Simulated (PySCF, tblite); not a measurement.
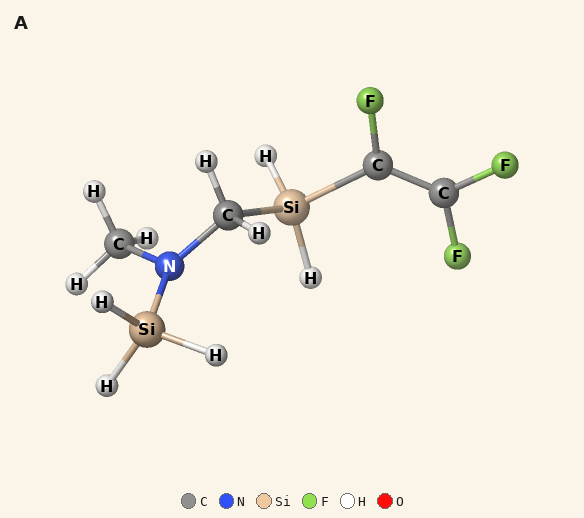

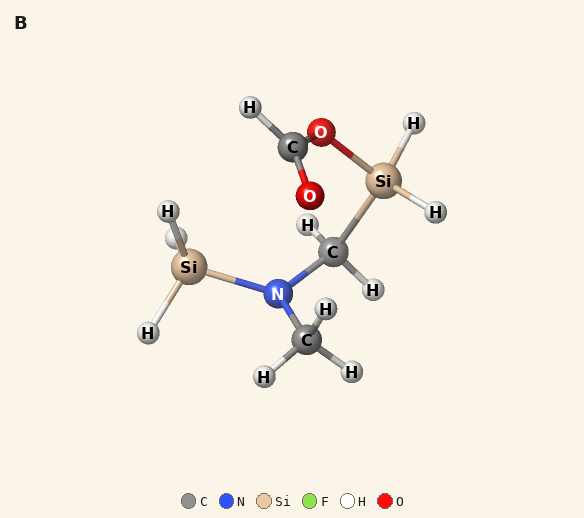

Two related species, optimised with GFN2-xTB; properties computed with PySCF 2.14.0. Both: charge 0, singlet.

Identify both.

Answer. A is C4H10F3NSi2 (CN([SiH3])C[SiH2]C(F)=C(F)F), B is C3H11NO2Si2 (CN([SiH3])C[SiH2]OC=O).

Compare them. With PBE0/pcSseg-1: dipole moment (D), HOMO–LUMO gap (eV), HOMO energy (Kohn–Sham orbital) (eV), shielding of N (ppm), Hirshfeld charge of N (e), IAO charge of N (e). With GFN2-xTB: mean N–C length (Å), mean N–Si length (Å).

| quantity | A | B |
| --- | --- | --- |
| dipole moment (D) | 2.06 | 1.74 |
| HOMO–LUMO gap (eV) | 6.37 | 6.12 |
| HOMO energy (Kohn–Sham orbital) (eV) | −6.36 | −6.25 |
| shielding of N (ppm) | 261.6 | 260.9 |
| Hirshfeld charge of N (e) | −0.18 | −0.17 |
| IAO charge of N (e) | −0.51 | −0.50 |
| mean N–C length (Å) | 1.441 | 1.444 |
| mean N–Si length (Å) | 1.721 | 1.718 |

Each is one conformer, and GFN2-xTB frequency runs at these geometries show minima.

The geometry is semi-empirical. Around Si such bond lengths and angles can be off by a tenth of an ångström or more and by several degrees, and values that hang on the shape move with them.

Wall times with 19 to 20 atoms in the input: PBE0/pcSseg-1 NMR shielding in PySCF (2 runs), 1.8 to 2.8 min each. They ran on one thread of Intel Xeon at 2.5 GHz. The hosts were shared with other jobs.
